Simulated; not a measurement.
# TiAsS3: one candidate structure, part 3 of 4

Aim: relax TiAsS3 from this start, cubic perovskite type (Pm-3m, No. 221), and see where it ends.

DFT PBE, scalar-relativistic, plane waves, PAW. The steps go on from the part before.

**6. Random kick, then relaxation**

Atoms are moved at random (σ = 0.1 Å a coordinate) and the cell is strained at random by about 1.5 %.

The input, input.yaml:

```yaml
crystal:
  lattice:
    - [4.7374293101, -0.0016776646, 0.0006967822]
    - [-0.0016776646, 4.828676692, -0.0011563988]
    - [0.0006967822, -0.0011563988, 4.8022487592]
  atoms:
    - { symbol: Ti, position: [0.4956333775, 0.4844155525, 0.4809484175] }
    - { symbol: As, position: [0.9912198352, 0.9930547427, 0.0079501395] }
    - { symbol: S, position: [0.0157661346, 0.5091315027, 0.5119058493] }
    - { symbol: S, position: [0.5011891406, -0.0093358915, 0.4865610053] }
    - { symbol: S, position: [0.4961915121, 0.5227340935, 1.0126345884] }
basis:
  ecutwfc: 420
kpoints:
  mp_grid: { grid: [6, 6, 6] }
hamiltonian:
  xc: pbe
scf:
  occupations: { method: gaussian, width: 0.1 }
output:
  forces: true
  stress: true
  eigenvalues: true
relax:
  adjacent_minimum: "off"
  f_tol: 0.015
  max_steps: 120
  cell: { stress_tol: 0.15 }
```

Run with:

```console
dft run input.yaml --threads 1 --pin off --max-ram 2560MiB --backend cpu --events-out ev --progress --plain --runs-dir out
```

The program printed:

```text
Warning: RAYON_NUM_THREADS=1 ignored (pool sized by the plan → 1); use --threads N
Engine: dft, aarch64-unknown-linux-gnu
Pseudopotentials: kind: paw
Pseudopotential: Ti, paw, valence charge 12, recommended cutoff 420 eV (normal), Ti.paw
Pseudopotential: As, paw, valence charge 15, recommended cutoff 420 eV (normal), As.paw
Pseudopotential: S, paw, valence charge 6, recommended cutoff 420 eV (normal), S.paw
Functional definition: PBE
  parameter kappa = 0.804
  parameter beta = 0.06672455060314922
  exchange = pbe_x(kappa = kappa, mu = beta*pi^2/3)
  correlation = pbe_c(beta = beta)
Crystal: 5 atoms, lattice volume = 109.854 Å³
Basis set: ecut = 420 eV, 2115 PW (Γ), exchange–correlation on 64×72×72 points (8 copies of the dense FFT grid, shifted against one another)
Bands: 28, of which v1, the nominal top of the filled ones, is band 23 counted from 1 (22 counted from 0)
Symmetry: 1 space group operations
Space group: P1 (ITA 1), of the structure as read, at distance tolerance 4.8e-5 Å
k-points: 112 of 216 (time reversal used)
Non-local potential: Ti, projectors of the file, l = 0: 3, l = 1: 2, l = 2: 3, l = 3: 1
Non-local potential: As, projectors of the file, l = 0: 2, l = 1: 2, l = 2: 3, l = 3: 1
Non-local potential: S, projectors of the file, l = 0: 2, l = 1: 2, l = 2: 2
PAW form: soft (Blöchl's): semilocal exchange-correlation on the pseudo side does not see the compensation charge
PAW one-centre angular grid: Ti, 590 points (default); XC on 64 Gauss nodes
PAW one-centre angular grid: As, 590 points (default); XC on 64 Gauss nodes
PAW one-centre angular grid: S, 110 points (default); XC on 64 Gauss nodes
Initial density: superposition of atomic densities (neutral atoms: chi_scale 0, normalization atom), corrected by the library's trained network
Initial wavefunctions: pseudopotential atomic-orbital guess
Functional: x = pbe(κ = 0.804, μ = 0.2195149727645171), c = pbe(β = 0.06672455060314922)
SCF iter   1: F=—  HF=-10062.278433 eV  |F-HF|=—  |Δ(HF+E_count)|=         —  Δρ=5.87e-3  dr2=6.23e-2  ethr=1.77e-3  ⟨swp⟩=6.1  Hψ=13609  notcnv=0
preconditioner: auto → Kerker (q_TF=auto, 2.351 Å⁻¹)  [metal: Δε(μ)=0.004 eV  Ē_g=6.423 eV  σ=0.100 eV  W_gap=0.02  n_scr=26 (ndim 8)  ℏωp=18.4 eV  f_vac=0.000  D(μ)=4.89/eV (n_scr^D=32)]
SCF iter   2: F=—  HF=-10062.272299 eV  |F-HF|=—  |Δ(HF+E_count)|=   6.13e-3  Δρ=2.82e-3  dr2=1.58e-2  ethr=1.38e-4  ⟨swp⟩=1.0  Hψ=4032  notcnv=0
SCF iter   3: F=—  HF=-10062.270543 eV  |F-HF|=—  |Δ(HF+E_count)|=   1.76e-3  Δρ=3.78e-4  dr2=2.88e-4  ethr=3.52e-5  ⟨swp⟩=1.3  Hψ=3185  notcnv=0
SCF iter   4: F=—  HF=-10062.270560 eV  |F-HF|=—  |Δ(HF+E_count)|=   1.73e-5  Δρ=1.29e-4  dr2=1.69e-5  ethr=6.39e-7  ⟨swp⟩=2.0  Hψ=5386  notcnv=0
SCF iter   5: F=—  HF=-10062.270543 eV  |F-HF|=—  |Δ(HF+E_count)|=   1.69e-5  Δρ=5.27e-5  dr2=4.27e-6  ethr=3.76e-8  ⟨swp⟩=2.1  Hψ=5383  notcnv=0
SCF iter   6: F=—  HF=-10062.270544 eV  |F-HF|=—  |Δ(HF+E_count)|=   7.14e-7  Δρ=1.72e-5  dr2=6.40e-7  ethr=9.48e-9  ⟨swp⟩=2.0  Hψ=5470  notcnv=0
SCF iter   7: F=-10062.270544 eV  HF=-10062.270544 eV  |F-HF|=1.40e-8  |Δ(HF+E_count)|=   2.75e-7  Δρ=4.59e-6  dr2=5.14e-8  ethr=2.22e-10  ⟨swp⟩=6.2  Hψ=12129  notcnv=0
SCF 1 converged in 7 iterations: F = -10062.270544 eV  dr2 = 5.14e-8
relax step   1: F+E_penalty+E_count = -10062.27054446 eV  Δ(F+E_penalty+E_count) = +0.000e0 eV  max|allowed force component| = 8.051e-1 eV/Å  Δτ_max = 0.0000 Å  P = -3.720 GPa  Ω = 109.854 Å³  (7 SCF iters, dr2 threshold 1.00e-7 eV, accepted)
Crystal: 5 atoms, lattice volume = 102.985 Å³
Basis set: ecut = 420 eV, 2015 PW (Γ), exchange–correlation on 64×72×72 points (8 copies of the dense FFT grid, shifted against one another)
Initial density: handed on by an earlier stage of this run
Initial wavefunctions: those handed on with the density
iter 1 solved again at ethr=5.05e-4 eV; its pass at ethr=3.10e-3 eV (dr2=2.27e-1 eV) is discarded
SCF iter   1: F=—  HF=-10062.627539 eV  |F-HF|=—  |Δ(HF+E_count)|=         —  Δρ=1.17e-2  dr2=2.29e-1  ethr=5.05e-4  ⟨swp⟩=1.0  Hψ=18424  notcnv=0
preconditioner: auto → Kerker (q_TF=auto, 2.377 Å⁻¹)  [metal: Δε(μ)=0.005 eV  Ē_g=6.641 eV  σ=0.100 eV  W_gap=0.03  n_scr=26 (ndim 8)  ℏωp=19.0 eV  f_vac=0.000  D(μ)=4.78/eV (n_scr^D=32)]
SCF iter   2: F=—  HF=-10062.607654 eV  |F-HF|=—  |Δ(HF+E_count)|=   1.99e-2  Δρ=6.34e-3  dr2=7.21e-2  ethr=5.05e-4  ⟨swp⟩=2.0  Hψ=3498  notcnv=0
SCF iter   3: F=—  HF=-10062.598289 eV  |F-HF|=—  |Δ(HF+E_count)|=   9.36e-3  Δρ=9.73e-4  dr2=2.63e-3  ethr=1.60e-4  ⟨swp⟩=1.0  Hψ=3136  notcnv=0
SCF iter   4: F=—  HF=-10062.598225 eV  |F-HF|=—  |Δ(HF+E_count)|=   6.45e-5  Δρ=2.80e-4  dr2=9.00e-5  ethr=5.84e-6  ⟨swp⟩=2.7  Hψ=4991  notcnv=0
SCF iter   5: F=—  HF=-10062.598206 eV  |F-HF|=—  |Δ(HF+E_count)|=   1.92e-5  Δρ=1.04e-4  dr2=1.75e-5  ethr=2.00e-7  ⟨swp⟩=2.0  Hψ=5511  notcnv=0
SCF iter   6: F=—  HF=-10062.598201 eV  |F-HF|=—  |Δ(HF+E_count)|=   4.95e-6  Δρ=5.16e-5  dr2=5.01e-6  ethr=3.89e-8  ⟨swp⟩=2.0  Hψ=5501  notcnv=0
SCF iter   7: F=-10062.598203 eV  HF=-10062.598203 eV  |F-HF|=1.62e-7  |Δ(HF+E_count)|=   2.34e-6  Δρ=1.52e-5  dr2=4.11e-7  ethr=1.11e-9  ⟨swp⟩=3.2  Hψ=12377  notcnv=0
SCF 2 converged in 7 iterations: F = -10062.598203 eV  dr2 = 4.11e-7
relax step   2: F+E_penalty+E_count = -10062.59820334 eV  Δ(F+E_penalty+E_count) = -3.277e-1 eV  max|allowed force component| = 7.579e-1 eV/Å  Δτ_max = 0.1545 Å  P = -0.485 GPa  Ω = 102.985 Å³  energy of the carried Pulay correction = +4.098e-4 eV  (7 SCF iters, dr2 threshold 5.00e-7 eV, accepted)
Crystal: 5 atoms, lattice volume = 100.865 Å³
Basis set: ecut = 420 eV, 1951 PW (Γ), exchange–correlation on 64×72×72 points (8 copies of the dense FFT grid, shifted against one another)
iter 1 solved again at ethr=1.97e-4 eV; its pass at ethr=3.10e-3 eV (dr2=8.87e-2 eV) is discarded
SCF iter   1: F=—  HF=-10062.966261 eV  |F-HF|=—  |Δ(HF+E_count)|=         —  Δρ=7.69e-3  dr2=8.72e-2  ethr=1.97e-4  ⟨swp⟩=1.0  Hψ=17337  notcnv=0
preconditioner: auto → Kerker (q_TF=auto, 2.385 Å⁻¹)  [metal: Δε(μ)=0.006 eV  Ē_g=6.875 eV  σ=0.100 eV  W_gap=0.03  n_scr=26 (ndim 8)  ℏωp=19.2 eV  f_vac=0.000  D(μ)=4.52/eV (n_scr^D=32)]
SCF iter   2: F=—  HF=-10062.959128 eV  |F-HF|=—  |Δ(HF+E_count)|=   7.13e-3  Δρ=4.13e-3  dr2=2.60e-2  ethr=1.94e-4  ⟨swp⟩=1.0  Hψ=3142  notcnv=0
SCF iter   3: F=—  HF=-10062.956491 eV  |F-HF|=—  |Δ(HF+E_count)|=   2.64e-3  Δρ=7.00e-4  dr2=8.56e-4  ethr=5.78e-5  ⟨swp⟩=2.0  Hψ=4301  notcnv=0
SCF iter   4: F=—  HF=-10062.956526 eV  |F-HF|=—  |Δ(HF+E_count)|=   3.49e-5  Δρ=2.91e-4  dr2=1.60e-4  ethr=1.90e-6  ⟨swp⟩=2.2  Hψ=5449  notcnv=0
SCF iter   5: F=—  HF=-10062.956476 eV  |F-HF|=—  |Δ(HF+E_count)|=   4.96e-5  Δρ=1.55e-4  dr2=3.29e-5  ethr=3.56e-7  ⟨swp⟩=2.0  Hψ=5192  notcnv=0
SCF iter   6: F=—  HF=-10062.956488 eV  |F-HF|=—  |Δ(HF+E_count)|=   1.23e-5  Δρ=4.44e-5  dr2=3.72e-6  ethr=7.31e-8  ⟨swp⟩=2.2  Hψ=4536  notcnv=0
SCF iter   7: F=-10062.956490 eV  HF=-10062.956490 eV  |F-HF|=8.11e-8  |Δ(HF+E_count)|=   1.36e-6  Δρ=1.09e-5  dr2=1.82e-7  ethr=1.11e-9  ⟨swp⟩=5.4  Hψ=13464  notcnv=0
SCF 3 converged in 7 iterations: F = -10062.956490 eV  dr2 = 1.82e-7
relax step   3: F+E_penalty+E_count = -10062.95648994 eV  Δ(F+E_penalty+E_count) = -3.583e-1 eV  max|allowed force component| = 1.230e0 eV/Å  Δτ_max = 0.1955 Å  P = +1.385 GPa  Ω = 100.865 Å³  energy of the carried Pulay correction = +5.417e-4 eV  (7 SCF iters, dr2 threshold 5.00e-7 eV, accepted)
[... from here on, the SCF cycles and remarks between the steps are left out ...]
relax step   4: F+E_penalty+E_count = -10063.44106929 eV  Δ(F+E_penalty+E_count) = -4.846e-1 eV  max|allowed force component| = 1.322e0 eV/Å  Δτ_max = 0.1933 Å  P = +2.863 GPa  Ω = 100.499 Å³  energy of the carried Pulay correction = +5.647e-4 eV  (7 SCF iters, dr2 threshold 5.00e-7 eV, accepted)
relax step   5: F+E_penalty+E_count = -10063.88980939 eV  Δ(F+E_penalty+E_count) = -4.487e-1 eV  max|allowed force component| = 8.734e-1 eV/Å  Δτ_max = 0.1948 Å  P = +4.921 GPa  Ω = 101.017 Å³  energy of the carried Pulay correction = +5.322e-4 eV  (7 SCF iters, dr2 threshold 5.00e-7 eV, accepted)
relax step   6: F+E_penalty+E_count = -10064.32231387 eV  Δ(F+E_penalty+E_count) = -4.325e-1 eV  max|allowed force component| = 9.607e-1 eV/Å  Δτ_max = 0.1952 Å  P = +3.978 GPa  Ω = 106.033 Å³  energy of the carried Pulay correction = +2.248e-4 eV  (7 SCF iters, dr2 threshold 5.00e-7 eV, accepted)
relax step   7: F+E_penalty+E_count = -10064.76673070 eV  Δ(F+E_penalty+E_count) = -4.444e-1 eV  max|allowed force component| = 6.841e-1 eV/Å  Δτ_max = 0.1955 Å  P = +1.521 GPa  Ω = 111.717 Å³  energy of the carried Pulay correction = -1.068e-4 eV  (7 SCF iters, dr2 threshold 5.00e-7 eV, accepted)
relax step   8: F+E_penalty+E_count = -10065.01780849 eV  Δ(F+E_penalty+E_count) = -2.511e-1 eV  max|allowed force component| = 4.527e-1 eV/Å  Δτ_max = 0.2000 Å  P = +1.098 GPa  Ω = 115.312 Å³  energy of the carried Pulay correction = -3.078e-4 eV  (7 SCF iters, dr2 threshold 5.00e-7 eV, accepted)
relax step   9: F+E_penalty+E_count = -10065.08873261 eV  Δ(F+E_penalty+E_count) = -7.092e-2 eV  max|allowed force component| = 5.294e-1 eV/Å  Δτ_max = 0.1585 Å  P = -0.684 GPa  Ω = 119.682 Å³  energy of the carried Pulay correction = -5.437e-4 eV  (7 SCF iters, dr2 threshold 5.00e-7 eV, accepted)
relax step  10: F+E_penalty+E_count = -10065.15949886 eV  Δ(F+E_penalty+E_count) = -7.077e-2 eV  max|allowed force component| = 1.423e-1 eV/Å  Δτ_max = 0.0842 Å  P = +0.264 GPa  Ω = 117.887 Å³  energy of the carried Pulay correction = -4.479e-4 eV  (6 SCF iters, dr2 threshold 5.00e-7 eV, accepted)
relax step  11: F+E_penalty+E_count = -10065.16630145 eV  Δ(F+E_penalty+E_count) = -6.803e-3 eV  max|allowed force component| = 1.800e-2 eV/Å  Δτ_max = 0.0223 Å  P = -0.064 GPa  Ω = 117.827 Å³  energy of the carried Pulay correction = -4.447e-4 eV  (5 SCF iters, dr2 threshold 5.00e-7 eV, accepted)
relax step  12: F+E_penalty+E_count = -10065.16647897 eV  Δ(F+E_penalty+E_count) = -1.775e-4 eV  max|allowed force component| = 3.892e-3 eV/Å  Δτ_max = 0.0024 Å  P = +0.022 GPa  Ω = 117.671 Å³  energy of the carried Pulay correction = -4.363e-4 eV  (5 SCF iters, dr2 threshold 6.83e-8 eV, accepted)
Basis set: ecut = 420 eV, 2277 PW (Γ), exchange–correlation on 72×72×72 points (8 copies of the dense FFT grid, shifted against one another)
Initial wavefunctions: pseudopotential atomic-orbital guess (no wavefunctions were taken with the density)
iter 1 solved again at ethr=5.83e-8 eV; its pass at ethr=3.10e-3 eV (dr2=2.62e-5 eV) is discarded
SCF iter   1: F=—  HF=-10065.167786 eV  |F-HF|=—  |Δ(HF+E_count)|=         —  Δρ=1.76e-4  dr2=2.18e-6  ethr=5.83e-8  ⟨swp⟩=3.5  Hψ=22688  notcnv=0
preconditioner: auto → LDOS  [metal: Δε(μ)=0.045 eV  Ē_g=7.687 eV  σ=0.100 eV  W_gap=0.25  n_scr=26 (ndim 8)  ℏωp=17.8 eV  f_vac=0.101  D(μ)=1.81/eV (n_scr^D=6)  β→1.0]
SCF iter   2: F=—  HF=-10065.168000 eV  |F-HF|=—  |Δ(HF+E_count)|=   2.14e-4  Δρ=4.89e-5  dr2=3.94e-6  ethr=4.84e-9  ⟨swp⟩=2.0  Hψ=5693  notcnv=0
SCF iter   3: F=—  HF=-10065.167999 eV  |F-HF|=—  |Δ(HF+E_count)|=   1.00e-6  Δρ=8.49e-6  dr2=4.35e-8  ethr=4.84e-9  ⟨swp⟩=2.0  Hψ=5434  notcnv=0
SCF iter   4: F=—  HF=-10065.167999 eV  |F-HF|=—  |Δ(HF+E_count)|=   3.23e-7  Δρ=3.00e-6  dr2=1.64e-8  ethr=9.67e-11  ⟨swp⟩=2.0  Hψ=5610  notcnv=0
SCF iter   5: F=—  HF=-10065.167999 eV  |F-HF|=—  |Δ(HF+E_count)|=   5.67e-9  Δρ=1.53e-6  dr2=3.62e-9  ethr=3.64e-11  ⟨swp⟩=2.0  Hψ=5546  notcnv=0
SCF iter   6: F=-10065.167999 eV  HF=-10065.167999 eV  |F-HF|=1.98e-10  |Δ(HF+E_count)|=  4.71e-10  Δρ=3.70e-7  dr2=2.37e-10  ethr=1.00e-12  ⟨swp⟩=2.4  Hψ=11862  notcnv=0
SCF 13 converged in 6 iterations: F = -10065.167999 eV  dr2 = 2.37e-10
relax step  13: F+E_penalty+E_count = -10065.16799938 eV  Δ(F+E_penalty+E_count) = -1.520e-3 eV  max|allowed force component| = 3.823e-3 eV/Å  Δτ_max = 0.0000 Å  P = +0.050 GPa  Ω = 117.671 Å³  stress off target by 6.43e-2 GPa  SCF on the basis re-selected at this cell (its energy is not comparable with the rows above)  (6 SCF iters)
basis re-selected at this cell: Δ(F+E_penalty+E_count) = -1.520e-3 eV, ΔP = +0.029 GPa vs the last step (what re-selecting the basis moved, of the pressure what is left beyond the Pulay correction that the steps carried, after the strain that the cell walked since its last selection, with what the two solves' SCF thresholds leave and, on support functions, any second-order correction that the steps lacked; it is no measure of the basis error at this ecutwfc). The dense FFT grid was sized anew with the basis: this SCF ran on 36×36×36 points, the steps before it on 32×36×36, so part of this shift can come from that change (see relax.cell in the input reference). This SCF's stress stands 6.43e-2 GPa from its target on what of the cell is left free (relax.cell.stress_tol is 1.50e-1 GPa) and its largest allowed force component is 3.82e-3 eV/Å (relax.f_tol is 1.50e-2 eV/Å): within both
SCF converged after 6 iterations
Free energy (F): -10065.167999 eV
Harris-Foulkes:  -10065.167999 eV  (|F-HF|=1.98e-10)
Internal energy: -10065.158939 eV  (E = F + TS)
E sigma→0 (E₀):  -10065.163469 eV
Entropy (-TS):   -0.009061 eV (-1.812 meV/atom)
Fermi energy:    6.569934 eV
--- Per-component energies (eV) ---
  E_band       = -566.232529
  E_kinetic    = 693.602723
  E_local      = -4190.799851  (includes V_loc(G=0)·N_el)
  E_nonlocal   = -577.308354
  E_hartree    = 1961.397154
  E_xc         = -467.448931
  E_vxc        = -462.561869  (∫ρ·V_xc dr)
  E_paw        = -4682.637226  (= ΣΔE_a)
  E_vpaw       = 48.039815  (= ΣTr[D̂ρ^β])
  E_aug_tail   = 0.000139  (compensation charges beyond the density's cutoff)
  E_ewald      = -2801.964593
  E_smearing   = -0.009061  (= −TS)
  E_closure    = -0.000000  (closes the sum)
  Σ components = -10065.167999   (vs F -10065.167999, Δ=0.00e0)
--- Forces (eV/Å), atoms counted from 1 ---
  atom   1  Ti    -0.00004414     0.00022968    -0.00000574
  atom   2  As    -0.00156452    -0.00152618     0.00161910
  atom   3  S     -0.00368825     0.00264329    -0.00283905
  atom   4  S      0.00253101    -0.00382415    -0.00239996
  atom   5  S      0.00276063     0.00247304     0.00363014
  max |Σ_I F_I| component: 5.27e-6 eV/Å
--- Stress (GPa, compression-positive) ---
        0.054203       0.007722      -0.004950
        0.007722       0.048577      -0.007851
       -0.004950      -0.007851       0.048195
  P = ⅓ Tr σ = 0.0503 GPa (0.503 kbar)
--- Band table (eV; the first three rows and the last of 112) ---
  k-point 0: bands = ["-51.3607", "-30.5104", "-30.5104", "-30.4670", "-30.4670", "-30.4474", "-27.6533", "-27.6532", "-27.5730", "-8.9177", "-6.3818", "-6.3817", "-3.6347", "1.5874", "2.0476", "2.0478", "2.2499", "2.2506", "4.9435", "4.9869", "5.0049", "5.0054", "5.4317", "6.2563", "6.2565", "7.3776", "7.3778", "8.2445"]
  k-point 1: bands = ["-51.3607", "-30.5104", "-30.5104", "-30.4670", "-30.4670", "-30.4474", "-27.6539", "-27.6532", "-27.5734", "-8.8483", "-6.4746", "-6.3729", "-3.5589", "1.4259", "1.9623", "2.0221", "2.2677", "2.2873", "4.4802", "4.5094", "4.8744", "4.9611", "5.7305", "6.3330", "6.7546", "7.3974", "7.7614", "8.3836"]
  k-point 2: bands = ["-51.3607", "-30.5104", "-30.5104", "-30.4670", "-30.4670", "-30.4474", "-27.6552", "-27.6532", "-27.5741", "-8.6910", "-6.6805", "-6.3549", "-3.3851", "1.2859", "1.5137", "1.8855", "2.3107", "2.4565", "3.8221", "4.1176", "4.7196", "4.9125", "5.9925", "6.6677", "7.3822", "7.4702", "8.0604", "8.5887"]
  k-point 111: bands = ["-51.3605", "-30.5105", "-30.5105", "-30.4669", "-30.4669", "-30.4474", "-27.6569", "-27.6569", "-27.5777", "-8.2046", "-6.4597", "-6.4595", "-3.7950", "-0.0983", "0.8283", "0.8288", "2.3579", "2.3583", "2.9520", "4.5251", "4.5255", "5.9023", "7.4843", "7.4847", "7.6700", "8.0972", "9.9269", "9.9273"]
--- Relaxed structure (12 steps of the walk, 12 accepted, 1 SCFs on fresh bases) ---
  F+E_penalty+E_count = -10065.16799938 eV   max|allowed force component| = 3.823e-3 eV/Å   (the final SCF, on the basis selected at the relaxed cell)
  cell:  # Å, volume = 117.6710 Å³
    - [4.903651199679392, 0.13112308733054046, -0.13187782794854658]
    - [0.1337004296614059, 4.9038588095034354, -0.13273446596069666]
    - [-0.13376104502047143, -0.13203514937297003, 4.9039645268395144]
  atoms:
    - { symbol: Ti, position: [0.5307273660609317, 0.5307010150664796, 0.46928036271175] }
    - { symbol: As, position: [0.8485996883766826, 0.8485922328510795, 0.15141172130593447] }
    - { symbol: S, position: [0.038275527912695895, 0.5412111606172465, 0.45882541075299726] }
    - { symbol: S, position: [0.541218929229718, 0.03827068043758088, 0.4587586917768407] }
    - { symbol: S, position: [0.5411784884199713, 0.5412249109276135, 0.9617238134524776] }
```

It took 10 min on 1 thread of Arm Neoverse V1, shared host; peak memory 0.57 GiB.

The steps of the relaxation:

```csv
step,E - E(step 1) (eV/cell),largest force component (eV/Å),pressure (GPa),volume (Å³)
1,0.0000,0.8051,-3.72,109.85
2,-0.3277,0.7579,-0.49,102.99
3,-0.6859,1.2304,1.38,100.87
4,-1.1705,1.3224,2.86,100.50
5,-1.6193,0.8734,4.92,101.02
6,-2.0518,0.9607,3.98,106.03
7,-2.4962,0.6841,1.52,111.72
8,-2.7473,0.4527,1.10,115.31
9,-2.8182,0.5294,-0.68,119.68
10,-2.8890,0.1423,0.26,117.89
11,-2.8958,0.0180,-0.06,117.83
12,-2.8959,0.0039,0.02,117.67
13,-2.8975,0.0038,0.05,117.67
```

Step 1 is the start. Step 13 repeats the geometry before it on a plane-wave basis chosen anew for that cell, so its energy need not be comparable with the rows above.

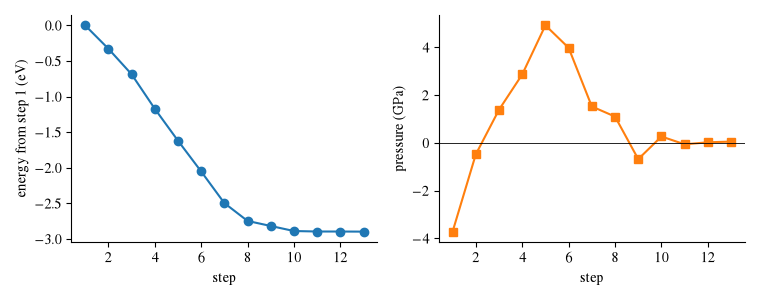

Energy and pressure along the relaxation.

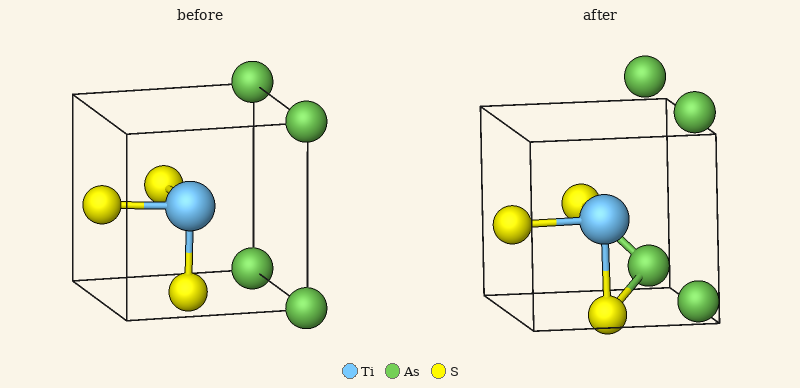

The structure before (left) and after (right) the relaxation, drawn at the same scale.

|  | before | after | change |
| --- | --- | --- | --- |
| a (Å) | 4.737 | 4.907 | +3.6 % |
| b (Å) | 4.829 | 4.907 | +1.6 % |
| c (Å) | 4.802 | 4.908 | +2.2 % |
| α (°) | 90.03 | 93.13 | +3.4 % |
| β (°) | 89.98 | 93.14 | +3.5 % |
| γ (°) | 90.04 | 86.87 | -3.5 % |
| volume (Å³/atom) | 21.97 | 23.53 | +7.1 % |
| shortest distance (Å) | 2.257 | 2.315 | +2.6 % |
| space group (0.01 Å) | P1 | R3m | changed |

Against the unmoved cell on the same mesh the energy changed by -556.9 meV/atom and the volume by +14.6 %; the space group found is R3m at a tolerance of 0.1 Å. It fell into a lower structure: the start was a saddle or a shallow minimum. That structure is relaxed properly next.

**7. A first look at the start (the lower structure)**

The input, input.yaml:

```yaml
crystal:
  lattice:
    - [3.373788698, 1.947857813, 2.9842672244]
    - [-3.373788698, 1.947857813, 2.9842672244]
    - [0.0, -3.895715626, 2.9842672244]
  atoms:
    - { symbol: Ti, position: [0.5307010151, 0.5307010151, 0.5307010151] }
    - { symbol: As, position: [0.8485784089, 0.8485784089, 0.8485784089] }
    - { symbol: S, position: [0.0382491769, 0.5411835638, 0.5411835638] }
    - { symbol: S, position: [0.5411835638, 0.5411835638, 0.0382491769] }
    - { symbol: S, position: [0.5411835638, 0.0382491769, 0.5411835638] }
basis:
  ecutwfc: 420
kpoints:
  mp_grid: { grid: [6, 6, 6] }
hamiltonian:
  xc: pbe
scf:
  occupations: { method: gaussian, width: 0.1 }
  lower_state_search: "off"
output:
  forces: true
  stress: true
  eigenvalues: true
```

Run with:

```console
dft run input.yaml --threads 1 --pin off --max-ram 2560MiB --backend cpu --events-out ev --progress --plain --runs-dir out
```

The program printed, cut to the lines that bear on the results:

```text
Warning: RAYON_NUM_THREADS=1 ignored (pool sized by the plan → 1); use --threads N
[...]
Pseudopotentials: kind: paw
Pseudopotential: Ti, paw, valence charge 12, recommended cutoff 420 eV (normal), Ti.paw
Pseudopotential: As, paw, valence charge 15, recommended cutoff 420 eV (normal), As.paw
Pseudopotential: S, paw, valence charge 6, recommended cutoff 420 eV (normal), S.paw
Functional definition: PBE
[...]
Crystal: 5 atoms, lattice volume = 117.670 Å³
[...]
  atom   2  As    -0.00000000     0.00000000    -0.00358599
  atom   3  S     -0.00450969    -0.00260367     0.00138175
  atom   4  S      0.00000000     0.00520735     0.00138175
  atom   5  S      0.00450969    -0.00260367     0.00138175
[...]
--- Stress (GPa, compression-positive) ---
        0.043334       0.000000      -0.000000
        0.000000       0.043334      -0.000000
        0.000000      -0.000000       0.062254
  P = ⅓ Tr σ = 0.0496 GPa (0.496 kbar)
--- Band table (eV; the first three rows and the last of 32) ---
[... band rows left out ...]
[...]
```

It took 13 s on 1 thread of Arm Neoverse V1, shared host; peak memory 0.38 GiB.

From the probe: pressure 0.0 GPa, largest force 0.01 eV/Å, gap on this mesh none (metal). The gap decides the next run's mesh: 12×12×12 points.

(Part 3 of 4 ends here.)
